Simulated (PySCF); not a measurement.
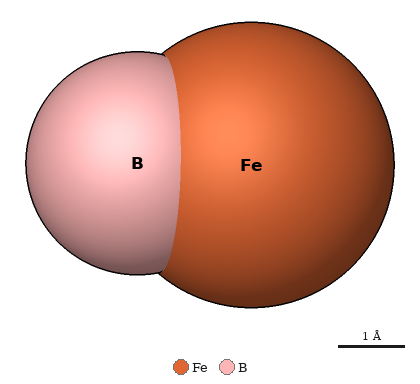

A diatomic species, drawn at its r2SCAN/x2c-TZVPPall (UKS) bond length. The species is neutral and a spin quartet. Singly occupied orbitals: δ↑↑ σ↑. Program: PySCF 2.14.0; spin-free X2C-1e, Gaussian nucleus.

Give the equilibrium distance, the harmonic wavenumber and the dissociation energy to ground-configuration atoms with PBE/x2c-TZVPPall (UKS); r2SCAN/x2c-TZVPPall (UKS).

The species is FeB.

```
                    level  r_e (Å)  ω_e (cm⁻¹)  D_e (eV)
   PBE/x2c-TZVPPall (UKS)    1.705         733      3.79
r2SCAN/x2c-TZVPPall (UKS)    1.775         465      2.96
```

The determinant isn't a pure spin state (⟨S²⟩ up to 4.28).
